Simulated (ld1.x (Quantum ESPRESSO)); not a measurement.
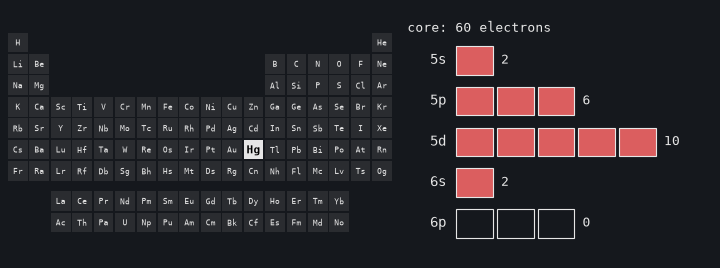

Left, the place of mercury in the periodic table; right, the valence shells of the reference configuration: a box for each of the 2l + 1 orbitals, shaded by the share of the shell that is filled, with the electron count at the right.

**Pseudopotential generation, with input and output: Hg**

System: mercury (Hg, Z = 80), core [Kr] 4d10 4f14, reference valence 5s2 5p6 5d10 6s2 6p0, valence charge 20.
Method: TM potential, PBEsol, fully relativistic, made with ld1.x (Quantum ESPRESSO) 7.5.

Input:
```
 &input
   title='Hg', zed=80., rel=2, dft='PBESOL', iswitch=3,
   config='[Xe] 4f14 5d10 6s2 6p0', rel_dist='average',
   nld=5, rlderiv=1.80, eminld=-11.0, emaxld=5.0, deld=0.04
 /
 &inputp
   pseudotype=2, tm=.true., lloc=0,
   nlcc=.false.,
   file_pseudopw='Hg.UPF', file_wfcaegen='ae.wfc', file_wfcncgen='nc.wfc', file_beta='beta', file_chi='chi'
 /
3
5P  2  1   6.00   0.00  1.40  1.40  0.0
5D  3  2  10.00   0.00  1.40  1.40  0.0
5S  1  0   2.00   0.00  1.65  1.65  0.0
 &test
   configts(1)='5s2 5p6 5d10 6s2 6p0'
 /
```

Hardware: 1 CPU thread, shared host.

Launched with:
```bash
ld1.x < Hg.in > Hg.out
```

Log:
```
     Program LD1 v.7.5
     --------------------------- All-electron run ----------------------------

     Hg
     dirac relativistic calculation

     atomic number is 80.00
     dft =PBESOL   lsd =0 sic =0 latt =0  beta=0.20 tr2=1.0E-14
     Exchange-correlation= PBESOL
                           (   1   4  10   8   0   0   0)
     mesh =1279 r(mesh) =  98.78773 a.u. xmin = -7.00 dx = 0.01250
     1 Ry =  13.60569312 eV, c = 137.03599908

     n l j   nl                  e(Ry)          e(Ha)          e(eV)
     Spin orbit split results
     1 0 0.5 1S 1( 2.00)     -6101.8066     -3050.9033    -83019.3078
     2 0 0.5 2S 1( 2.00)     -1080.5527      -540.2763    -14701.6679
     2 1 0.5 2P 1( 2.00)     -1036.6384      -518.3192    -14104.1846
     2 1 1.5 2P 1( 4.00)      -893.5354      -446.7677    -12157.1679
     3 0 0.5 3S 1( 2.00)      -256.3733      -128.1867     -3488.1370
     3 1 0.5 3P 1( 2.00)      -236.6238      -118.3119     -3219.4314
     3 1 1.5 3P 1( 4.00)      -204.9290      -102.4645     -2788.2012
     4 0 0.5 4S 1( 2.00)       -56.3401       -28.1701      -766.5466
     4 1 0.5 4P 1( 2.00)       -47.8816       -23.9408      -651.4621
     4 1 1.5 4P 1( 4.00)       -40.2214       -20.1107      -547.2394
     3 2 1.5 3D 1( 4.00)      -172.2771       -86.1385     -2343.9492
     3 2 2.5 3D 1( 6.00)      -165.4854       -82.7427     -2251.5431
     5 0 0.5 5S 1( 2.00)        -8.6690        -4.3345      -117.9472
     5 1 0.5 5P 1( 2.00)        -5.8763        -2.9382       -79.9515
     5 1 1.5 5P 1( 4.00)        -4.5279        -2.2640       -61.6053
     4 2 1.5 4D 1( 4.00)       -26.4106       -13.2053      -359.3346
     4 2 2.5 4D 1( 6.00)       -24.9828       -12.4914      -339.9079
     4 3 2.5 4F 1( 6.00)        -7.2040        -3.6020       -98.0153
     4 3 3.5 4F 1( 8.00)        -6.8958        -3.4479       -93.8218
     5 2 1.5 5D 1( 4.00)        -0.8098        -0.4049       -11.0176
     5 2 2.5 5D 1( 6.00)        -0.6746        -0.3373        -9.1781
     6 0 0.5 6S 1( 2.00)        -0.5055        -0.2528        -6.8780
     6 1 0.5 6P 1( 0.00)        -0.1119        -0.0560        -1.5228
     6 1 1.5 6P 1( 0.00)        -0.0615        -0.0308        -0.8370
     Averaged results
     1 0     1S 1( 2.00)     -6101.8066     -3050.9033    -83019.3078
     2 0     2S 1( 2.00)     -1080.5527      -540.2763    -14701.6679
     2 1     2P 1( 6.00)      -941.2364      -470.6182    -12806.1734
     3 0     3S 1( 2.00)      -256.3733      -128.1867     -3488.1370
     3 1     3P 1( 6.00)      -215.4940      -107.7470     -2931.9446
     4 0     4S 1( 2.00)       -56.3401       -28.1701      -766.5466
     4 1     4P 1( 6.00)       -42.7748       -21.3874      -581.9803
     3 2     3D 1(10.00)      -168.2021       -84.1010     -2288.5055
     5 0     5S 1( 2.00)        -8.6690        -4.3345      -117.9472
     5 1     5P 1( 6.00)        -4.9774        -2.4887       -67.7207
     4 2     4D 1(10.00)       -25.5539       -12.7770      -347.6786
     4 3     4F 1(14.00)        -7.0279        -3.5139       -95.6190
     5 2     5D 1(10.00)        -0.7287        -0.3643        -9.9139
     6 0     6S 1( 2.00)        -0.5055        -0.2528        -6.8780
     6 1     6P 1( 0.00)        -0.0783        -0.0392        -1.0656

     final scf error:  5.1E-15 reached in  25 iterations

     Etot =  -39313.530901 Ry,  -19656.765451 Ha, -534887.837024 eV

     Ekin =   45372.560346 Ry,   22686.280173 Ha,  617325.132274 eV
     Encl =  -99218.148595 Ry,  -49609.074298 Ha,-1349931.682018 eV
     Eh   =   15268.625951 Ry,    7634.312976 Ha,  207740.239103 eV
     Exc  =    -736.568604 Ry,    -368.284302 Ha,  -10021.526383 eV

     normalization and overlap integrals

     s(1S/1S) =  1.000000  <r> =   0.0166  <r2> =    0.0004  r(max) =   0.0102
     s(2S/2S) =  1.000000  <r> =   0.0692  <r2> =    0.0057  r(max) =   0.0589
     s(2P/2P) =  1.000000  <r> =   0.0569  <r2> =    0.0041  r(max) =   0.0442
     s(2P/2P) =  1.000000  <r> =   0.0656  <r2> =    0.0052  r(max) =   0.0513
     s(3S/3S) =  1.000000  <r> =   0.1801  <r2> =    0.0373  r(max) =   0.1662
     s(3P/3P) =  1.000000  <r> =   0.1705  <r2> =    0.0339  r(max) =   0.1561
     s(3P/3P) =  1.000000  <r> =   0.1864  <r2> =    0.0403  r(max) =   0.1704
     s(4S/4S) =  1.000000  <r> =   0.3992  <r2> =    0.1800  r(max) =   0.3746
     s(4P/4P) =  1.000000  <r> =   0.4012  <r2> =    0.1833  r(max) =   0.3746
     s(4P/4P) =  1.000000  <r> =   0.4355  <r2> =    0.2156  r(max) =   0.4037
     s(3D/3D) =  1.000000  <r> =   0.1622  <r2> =    0.0309  r(max) =   0.1327
     s(3D/3D) =  1.000000  <r> =   0.1670  <r2> =    0.0326  r(max) =   0.1378
     s(5S/5S) =  1.000000  <r> =   0.9019  <r2> =    0.9130  r(max) =   0.8232
     s(5P/5P) =  1.000000  <r> =   0.9717  <r2> =    1.0672  r(max) =   0.8763
     s(5P/5P) =  1.000000  <r> =   1.0693  <r2> =    1.2944  r(max) =   0.9565
     s(4D/4D) =  1.000000  <r> =   0.4426  <r2> =    0.2265  r(max) =   0.3987
     s(4D/4D) =  1.000000  <r> =   0.4537  <r2> =    0.2379  r(max) =   0.4088
     s(4F/4F) =  1.000000  <r> =   0.4793  <r2> =    0.2773  r(max) =   0.3653
     s(4F/4F) =  1.000000  <r> =   0.4861  <r2> =    0.2852  r(max) =   0.3699
     s(5D/5D) =  1.000000  <r> =   1.4602  <r2> =    2.5397  r(max) =   1.1394
     s(5D/5D) =  1.000000  <r> =   1.5310  <r2> =    2.8091  r(max) =   1.1829
     s(6S/6S) =  1.000000  <r> =   2.6817  <r2> =    8.2735  r(max) =   2.2100
     s(6P/6P) =  1.000000  <r> =   3.9605  <r2> =   18.9264  r(max) =   2.9095
     s(6P/6P) =  1.000000  <r> =   4.8052  <r2> =   28.2081  r(max) =   3.4228

     ------------------------ End of All-electron run ------------------------

     --------------------- Generating NC pseudopotential ---------------------

      Generating local pot.: lloc=0, matching radius rcloc =   1.6500

     Fully relativistic calculation: |psi|^2

     Wfc 5P LC norm =  0.99946181 SC norm =  0.00053778 missing  0.00000041

     Wfc 5P LC norm =  0.99954783 SC norm =  0.00044972 missing  0.00000245

     Wfc 5D LC norm =  0.99974844 SC norm =  0.00025148 missing  0.00000008

     Wfc 5D LC norm =  0.99976911 SC norm =  0.00021870 missing  0.00001219

      Wfc   5P  rcut= 1.409  Using Troullier-Martins method

      Wfc   5P  rcut= 1.409  Using Troullier-Martins method

      Wfc   5D  rcut= 1.409  Using Troullier-Martins method

      Wfc   5D  rcut= 1.409  Using Troullier-Martins method

       Warning: n=2, l=0 expected 1 nodes, found 2
       Setting wfc to zero for this iteration
       (This warning will only be printed once per wavefunction)

     ------------------- End of pseudopotential generation -------------------

     --------------------------- All-electron run ----------------------------

     Hg
     dirac relativistic calculation

     atomic number is 80.00
     dft =PBESOL   lsd =0 sic =0 latt =0  beta=0.20 tr2=1.0E-14
     Exchange-correlation= PBESOL
                           (   1   4  10   8   0   0   0)
     mesh =1279 r(mesh) =  98.78773 a.u. xmin = -7.00 dx = 0.01250
     1 Ry =  13.60569312 eV, c = 137.03599908

     n l j   nl                  e(Ry)          e(Ha)          e(eV)
     Spin orbit split results
     1 0 0.5 1S 1( 2.00)     -6101.8066     -3050.9033    -83019.3078
     2 0 0.5 2S 1( 2.00)     -1080.5527      -540.2763    -14701.6679
     2 1 0.5 2P 1( 2.00)     -1036.6384      -518.3192    -14104.1846
     2 1 1.5 2P 1( 4.00)      -893.5354      -446.7677    -12157.1679
     3 0 0.5 3S 1( 2.00)      -256.3733      -128.1867     -3488.1370
     3 1 0.5 3P 1( 2.00)      -236.6238      -118.3119     -3219.4314
     3 1 1.5 3P 1( 4.00)      -204.9290      -102.4645     -2788.2012
     4 0 0.5 4S 1( 2.00)       -56.3401       -28.1701      -766.5466
     4 1 0.5 4P 1( 2.00)       -47.8816       -23.9408      -651.4621
     4 1 1.5 4P 1( 4.00)       -40.2214       -20.1107      -547.2394
     3 2 1.5 3D 1( 4.00)      -172.2771       -86.1385     -2343.9492
     3 2 2.5 3D 1( 6.00)      -165.4854       -82.7427     -2251.5431
     5 0 0.5 5S 1( 2.00)        -8.6690        -4.3345      -117.9472
     5 1 0.5 5P 1( 2.00)        -5.8763        -2.9382       -79.9515
     5 1 1.5 5P 1( 4.00)        -4.5279        -2.2640       -61.6053
     4 2 1.5 4D 1( 4.00)       -26.4106       -13.2053      -359.3346
     4 2 2.5 4D 1( 6.00)       -24.9828       -12.4914      -339.9079
     4 3 2.5 4F 1( 6.00)        -7.2040        -3.6020       -98.0153
     4 3 3.5 4F 1( 8.00)        -6.8958        -3.4479       -93.8218
     5 2 1.5 5D 1( 4.00)        -0.8098        -0.4049       -11.0176
     5 2 2.5 5D 1( 6.00)        -0.6746        -0.3373        -9.1781
     6 0 0.5 6S 1( 2.00)        -0.5055        -0.2528        -6.8780
     6 1 0.5 6P 1( 0.00)        -0.1119        -0.0560        -1.5228
     6 1 1.5 6P 1( 0.00)        -0.0615        -0.0308        -0.8370
     Averaged results
     1 0     1S 1( 2.00)     -6101.8066     -3050.9033    -83019.3078
     2 0     2S 1( 2.00)     -1080.5527      -540.2763    -14701.6679
     2 1     2P 1( 6.00)      -941.2364      -470.6182    -12806.1734
     3 0     3S 1( 2.00)      -256.3733      -128.1867     -3488.1370
     3 1     3P 1( 6.00)      -215.4940      -107.7470     -2931.9446
     4 0     4S 1( 2.00)       -56.3401       -28.1701      -766.5466
     4 1     4P 1( 6.00)       -42.7748       -21.3874      -581.9803
     3 2     3D 1(10.00)      -168.2021       -84.1010     -2288.5055
     5 0     5S 1( 2.00)        -8.6690        -4.3345      -117.9472
     5 1     5P 1( 6.00)        -4.9774        -2.4887       -67.7207
     4 2     4D 1(10.00)       -25.5539       -12.7770      -347.6786
     4 3     4F 1(14.00)        -7.0279        -3.5139       -95.6190
     5 2     5D 1(10.00)        -0.7287        -0.3643        -9.9139
     6 0     6S 1( 2.00)        -0.5055        -0.2528        -6.8780
     6 1     6P 1( 0.00)        -0.0783        -0.0392        -1.0656

     final scf error:  5.1E-15 reached in  25 iterations

     Etot =  -39313.530901 Ry,  -19656.765451 Ha, -534887.837024 eV

     Ekin =   45372.560346 Ry,   22686.280173 Ha,  617325.132274 eV
     Encl =  -99218.148595 Ry,  -49609.074298 Ha,-1349931.682018 eV
     Eh   =   15268.625951 Ry,    7634.312976 Ha,  207740.239103 eV
     Exc  =    -736.568604 Ry,    -368.284302 Ha,  -10021.526383 eV

     normalization and overlap integrals

     s(1S/1S) =  1.000000  <r> =   0.0166  <r2> =    0.0004  r(max) =   0.0102
     s(2S/2S) =  1.000000  <r> =   0.0692  <r2> =    0.0057  r(max) =   0.0589
     s(2P/2P) =  1.000000  <r> =   0.0569  <r2> =    0.0041  r(max) =   0.0442
     s(2P/2P) =  1.000000  <r> =   0.0656  <r2> =    0.0052  r(max) =   0.0513
     s(3S/3S) =  1.000000  <r> =   0.1801  <r2> =    0.0373  r(max) =   0.1662
     s(3P/3P) =  1.000000  <r> =   0.1705  <r2> =    0.0339  r(max) =   0.1561
     s(3P/3P) =  1.000000  <r> =   0.1864  <r2> =    0.0403  r(max) =   0.1704
     s(4S/4S) =  1.000000  <r> =   0.3992  <r2> =    0.1800  r(max) =   0.3746
     s(4P/4P) =  1.000000  <r> =   0.4012  <r2> =    0.1833  r(max) =   0.3746
     s(4P/4P) =  1.000000  <r> =   0.4355  <r2> =    0.2156  r(max) =   0.4037
     s(3D/3D) =  1.000000  <r> =   0.1622  <r2> =    0.0309  r(max) =   0.1327
     s(3D/3D) =  1.000000  <r> =   0.1670  <r2> =    0.0326  r(max) =   0.1378
     s(5S/5S) =  1.000000  <r> =   0.9019  <r2> =    0.9130  r(max) =   0.8232
     s(5P/5P) =  1.000000  <r> =   0.9717  <r2> =    1.0672  r(max) =   0.8763
     s(5P/5P) =  1.000000  <r> =   1.0693  <r2> =    1.2944  r(max) =   0.9565
     s(4D/4D) =  1.000000  <r> =   0.4426  <r2> =    0.2265  r(max) =   0.3987
     s(4D/4D) =  1.000000  <r> =   0.4537  <r2> =    0.2379  r(max) =   0.4088
     s(4F/4F) =  1.000000  <r> =   0.4793  <r2> =    0.2773  r(max) =   0.3653
     s(4F/4F) =  1.000000  <r> =   0.4861  <r2> =    0.2852  r(max) =   0.3699
     s(5D/5D) =  1.000000  <r> =   1.4602  <r2> =    2.5397  r(max) =   1.1394
     s(5D/5D) =  1.000000  <r> =   1.5310  <r2> =    2.8091  r(max) =   1.1829
     s(6S/6S) =  1.000000  <r> =   2.6817  <r2> =    8.2735  r(max) =   2.2100
     s(6P/6P) =  1.000000  <r> =   3.9605  <r2> =   18.9264  r(max) =   2.9095
     s(6P/6P) =  1.000000  <r> =   4.8052  <r2> =   28.2081  r(max) =   3.4228

     ------------------------ End of All-electron run ------------------------

     Computing logarithmic derivative in   1.79812

       Warning: n=2, l=1 expected 0 nodes, found 1
       Setting wfc to zero for this iteration
       (This warning will only be printed once per wavefunction)

     Message from routine run_pseudo:
     Warning: convergence not achieved
     Computing logarithmic derivative in   1.79812
     Computing the partial wave expansion
       no projector for channel:   0
     R is outside the sphere for l=    1 j= 0.50
     R is outside the sphere for l=    1 j= 1.50
     R is outside the sphere for l=    2 j= 1.50
     R is outside the sphere for l=    2 j= 2.50

     ---------------------- Testing the pseudopotential ----------------------

     Hg
     dirac relativistic calculation

     atomic number is 80.00   valence charge is 20.00
     dft =PBESOL   lsd =0 sic =0 latt =0  beta=0.20 tr2=1.0E-14
     mesh =1279 r(mesh) =  98.78773 xmin = -7.00 dx = 0.01250

     n l  j  nl             e AE (Ry)       e PS (Ry)    De AE-PS (Ry)
     1 0 0.5 5S   1( 2.00)       -8.66896      -10.54068        1.87172  !
     2 1 0.5 5P   1( 2.00)       -5.87633       -7.68611        1.80978  !
     2 1 1.5 5P   1( 4.00)       -4.52791       -6.29793        1.77002  !
     3 2 1.5 5D   1( 4.00)       -0.80978       -2.45098        1.64120  !
     3 2 2.5 5D   1( 6.00)       -0.67458       -2.29535        1.62078  !
     2 0 0.5 6S   1( 2.00)       -0.50552       -0.89680        0.39128  !
     3 1 0.5 6P   1( 0.00)       -0.11193       -0.07199       -0.03994  !
     3 1 1.5 6P   1( 0.00)       -0.06152       -0.03220       -0.02932  !

     eps = 7.5E-02  iter =201

     Etot =  -39313.530901 Ry,  -19656.765451 Ha, -534887.837024 eV
     Etotps =  -321.025076 Ry,    -160.512538 Ha,   -4367.768667 eV

     Ekin =     102.619371 Ry,      51.309686 Ha,    1396.207674 eV
     Encl =    -644.570760 Ry,    -322.285380 Ha,   -8769.831958 eV
     Ehrt =     242.322375 Ry,     121.161187 Ha,    3296.963864 eV
     Ecxc =     -26.865597 Ry,     -13.432798 Ha,    -365.525066 eV
     Epseu=       5.469535 Ry,       2.734768 Ha,      74.416819 eV

     ---------------------- End of pseudopotential test ----------------------
```

Outcome:

- outcome: not converged
- wall time: 1 s

What went wrong:

The pseudo-atom did not reach self-consistency.
